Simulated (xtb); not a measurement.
# BPNH3Cl (SMILES [NH]B(P)Cl) at GFN1-xTB

What is the vertical ionisation energy of BPNH3Cl at GFN1-xTB? 

The calculation is run with xtb 6.7.1.

19 further runs of the same task are left out: 19 set aside as unsound or not needed.

## Step 1: The system as given

The species is BPNH3Cl (7 atoms), meant as a doublet with charge 0. As SMILES, `[NH]B(P)Cl`. The shape is that of a GFN2-xTB optimisation. This is one conformer, not always the lowest.

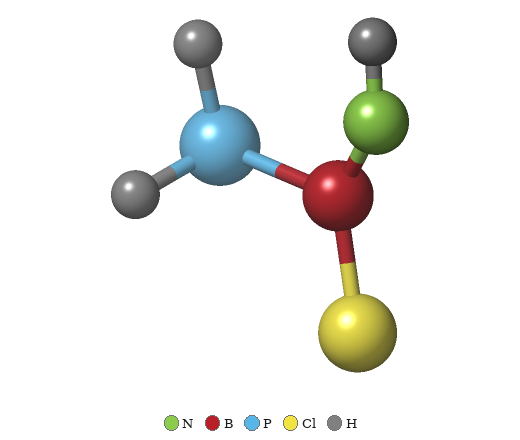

The structure, seen from a chosen angle (nitrogen green, boron red, phosphorus blue, chlorine yellow, hydrogen grey).

## Step 2: Energy and gradient at GFN1-xTB

.CHRG reads:

```
0
```

.UHF reads:

```
1
```

coord reads:

```
$coord angs
    -0.7855100     1.0824100    -0.7240900  N
    -0.7240200    -0.1731500    -0.3959600  B
     0.5854200    -0.6443200     1.1133800  P
    -1.4258100    -1.6045600    -1.0186100  Cl
    -0.4566800     1.9707100    -0.4161700  H
     1.2707100     0.5662500     1.1856300  H
     1.5359000    -1.1973500     0.2558200  H
$end
```

The run is started by

```
xtb coord --json --gfn 1 --grad --parallel 1 > out.txt
```

The program printed:

```text
* xtb version 6.7.1
[...]
          :  # basis functions                  34          :
[...]
          :  # electrons                        23          :
[...]
          :  Hamiltonian                  GFN1-xTB          :
[...]
          :  net charge                          0          :
          :  unpaired electrons                  1          :
[...]
   *** convergence criteria satisfied after 12 iterations ***
[...]
         ::                     SUMMARY                     ::
         :::::::::::::::::::::::::::::::::::::::::::::::::::::
         :: total energy             -13.097321443689 Eh    ::
         :: gradient norm              0.029861523913 Eh/a0 ::
         :: HOMO-LUMO gap              4.547294051649 eV    ::
         ::.................................................::
         :: SCC energy               -13.206380580548 Eh    ::
         :: -> electrostatic           0.022007642740 Eh    ::
         :: repulsion energy           0.111619233450 Eh    ::
         :: dispersion energy         -0.002560096591 Eh    ::
         :: halogen bond corr.         0.000000000000 Eh    ::
         :: add. restraining           0.000000000000 Eh    ::
         :: total charge               0.000000000000 e     ::
         :::::::::::::::::::::::::::::::::::::::::::::::::::::
[...]
        12        1.0000           -0.3759509             -10.2301 (HOMO)
        13                         -0.2088409              -5.6829 (LUMO)
[...]
     #   Z sym  total        # sym  WBO       # sym  WBO       # sym  WBO
 ---------------------------------------------------------------------------
     1   7 N    3.093 --     2 B    1.778     5 H    0.917     3 P    0.287
                             4 Cl   0.103
     2   5 B    3.458 --     1 N    1.778     4 Cl   1.021     3 P    0.620
     3  15 P    2.953 --     6 H    0.988     7 H    0.985     2 B    0.620
                             1 N    0.287
     4  17 Cl   1.208 --     2 B    1.021     1 N    0.103
     5   1 H    0.955 --     1 N    0.917
     6   1 H    1.005 --     3 P    0.988
     7   1 H    1.005 --     3 P    0.985
 ---------------------------------------------------------------------------
[...]
          | TOTAL ENERGY              -13.097321443689 Eh   |
          | GRADIENT NORM               0.029861523913 Eh/α |
          | HOMO-LUMO GAP               4.547294051649 eV   |
           -------------------------------------------------
[...]
```

Standard error:

```text
normal termination of xtb
```

Wall time 0.04 s (1 thread of Intel Xeon Platinum 8488C (Sapphire Rapids), shared host).

## Step 3: The singlet cation, same level

start.xyz reads:

```xyz
7

N     -0.78551     1.08241    -0.72409
B     -0.72402    -0.17315    -0.39596
P      0.58542    -0.64432     1.11338
Cl    -1.42581    -1.60456    -1.01861
H     -0.45668     1.97071    -0.41617
H      1.27071     0.56625     1.18563
H      1.53590    -1.19735     0.25582
```

The run is started by

```
xtb start.xyz --gfn1 --json --chrg 1 --uhf 0 --grad > out.txt 2> xtb.err
```

The program printed:

```text
* xtb version 6.7.1
[...]
[WARNING] Please study the warnings concerning your input carefully
-1- prog_main_parseArguments: The use of '--gfn1' is discouraged, please use '--gfn 1' next time
########################################################################
[...]
          :  # basis functions                  34          :
[...]
          :  # electrons                        22          :
[...]
          :  Hamiltonian                  GFN1-xTB          :
[...]
          :  net charge                          1          :
          :  unpaired electrons                  0          :
[...]
   *** convergence criteria satisfied after 11 iterations ***
[...]
         ::                     SUMMARY                     ::
         :::::::::::::::::::::::::::::::::::::::::::::::::::::
         :: total energy             -12.596992893198 Eh    ::
         :: gradient norm              0.049545277110 Eh/a0 ::
         :: HOMO-LUMO gap              0.941388614586 eV    ::
         ::.................................................::
         :: SCC energy               -12.706052030057 Eh    ::
         :: -> electrostatic           0.127199273335 Eh    ::
         :: repulsion energy           0.111619233450 Eh    ::
         :: dispersion energy         -0.002560096591 Eh    ::
         :: halogen bond corr.         0.000000000000 Eh    ::
         :: add. restraining           0.000000000000 Eh    ::
         :: total charge               1.000000000005 e     ::
         :::::::::::::::::::::::::::::::::::::::::::::::::::::
[...]
        11        2.0000           -0.6574494             -17.8901 (HOMO)
        12                         -0.6228540             -16.9487 (LUMO)
[...]
     #   Z sym  total        # sym  WBO       # sym  WBO       # sym  WBO
 ---------------------------------------------------------------------------
     1   7 N    3.311 --     2 B    1.758     5 H    0.876     3 P    0.400
                             4 Cl   0.272
     2   5 B    3.427 --     1 N    1.758     4 Cl   1.159     3 P    0.472
     3  15 P    2.972 --     6 H    0.965     7 H    0.961     2 B    0.472
                             1 N    0.400     4 Cl   0.170
     4  17 Cl   1.619 --     2 B    1.159     1 N    0.272     3 P    0.170
     5   1 H    0.914 --     1 N    0.876
     6   1 H    0.980 --     3 P    0.965
     7   1 H    0.980 --     3 P    0.961
 ---------------------------------------------------------------------------
[...]
          | TOTAL ENERGY              -12.596992893198 Eh   |
          | GRADIENT NORM               0.049545277110 Eh/α |
          | HOMO-LUMO GAP               0.941388614586 eV   |
           -------------------------------------------------
[...]
```

Standard error:

```text
normal termination of xtb
```

Wall time 0.043 s (1 thread of Intel Xeon Platinum 8488C (Sapphire Rapids), shared host).

## Step 4: What came out

At GFN1-xTB:

```
                                          quantity         value
                     doublet BPNH3Cl: total energy  -13.09732 Eh
                    doublet BPNH3Cl: dipole moment        3.14 D
      doublet BPNH3Cl: HOMO energy (partly filled)     -10.23 eV
                      doublet BPNH3Cl: LUMO energy      -5.68 eV
                doublet BPNH3Cl: dispersion energy  -6.72 kJ/mol
         doublet BPNH3Cl: largest force on an atom    1.101 eV/Å
                      singlet cation: total energy  -12.59699 Eh
                       singlet cation: HOMO energy     -17.89 eV
                       singlet cation: LUMO energy     -16.95 eV
                     singlet cation: HOMO–LUMO gap       0.94 eV
                 singlet cation: dispersion energy  -6.72 kJ/mol
          singlet cation: largest force on an atom    1.650 eV/Å
vertical ionisation energy (to the singlet cation)     13.615 eV
```

The vertical ionisation energy comes to 13.61 eV (1314 kJ/mol). The largest force (doublet BPNH3Cl) is 1.10 eV/Å: the shape isn't a stationary point for this species at this level. Only the singlet of the ionised species was computed; a triplet could lie lower. No empirical shift is applied, and without it xTB methods put this difference several eV too high. Mulliken charges (singlet cation) run from -0.28 on N1 to +0.41 on B2.
